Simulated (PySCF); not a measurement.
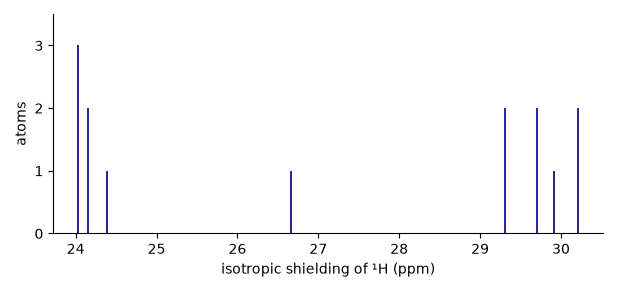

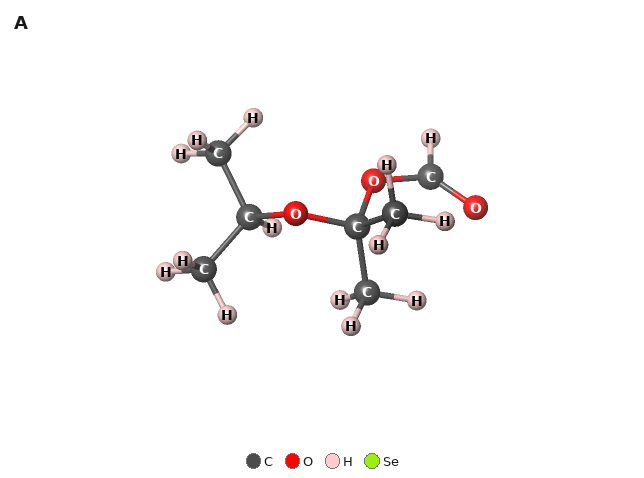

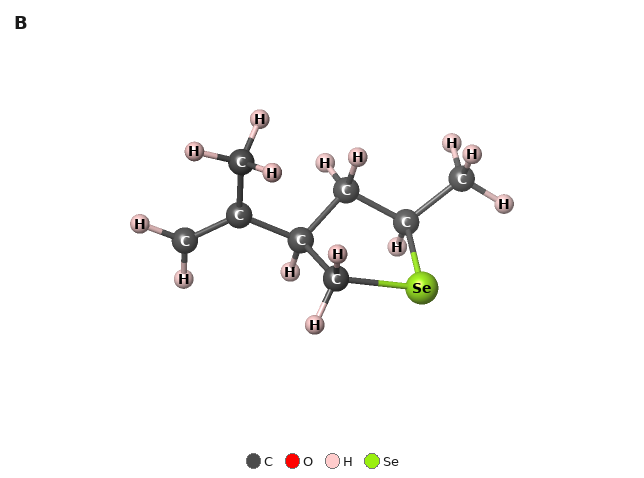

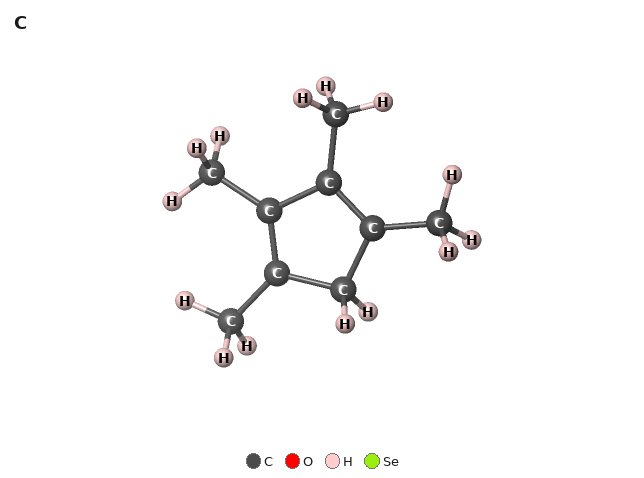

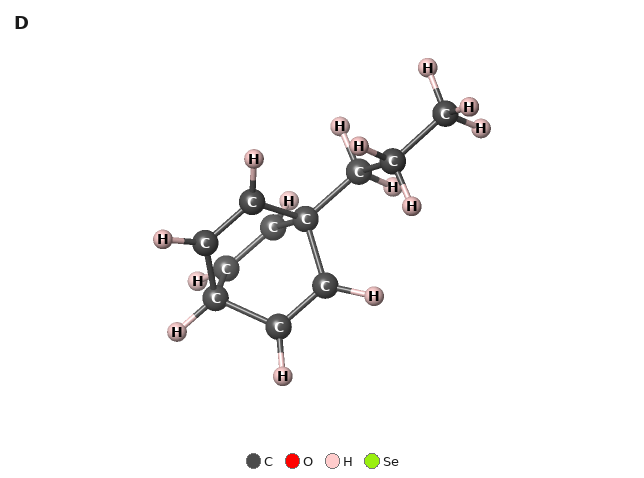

The sticks are computed shieldings of one of the molecules, for one fixed geometry (PBE0-D3(BJ)/def2-SVP) without averaging over rotations. Low shielding means a high chemical shift. Method: GIAO PBE0/pcSseg-1 NMR shielding, non-relativistic, IEF-PCM chloroform (PySCF 2.14.0).

**Which molecule gives this pattern?**

D, `CCCC12C=CC(C=C1)C=C2`. Its 14 H atoms give lines at 24.03 (3 atoms), 24.16 (2 atoms), 24.38, 26.66, 29.31 (2 atoms), 29.70 (2 atoms), 29.92, 30.21 (2 atoms) ppm.

Time and hardware: 4 timed runs behind this (PBE0/pcSseg-1 NMR shielding; inputs of 23 to 25 atoms) took 69 s to 2.8 min of wall time each, on one thread (processor not recorded).
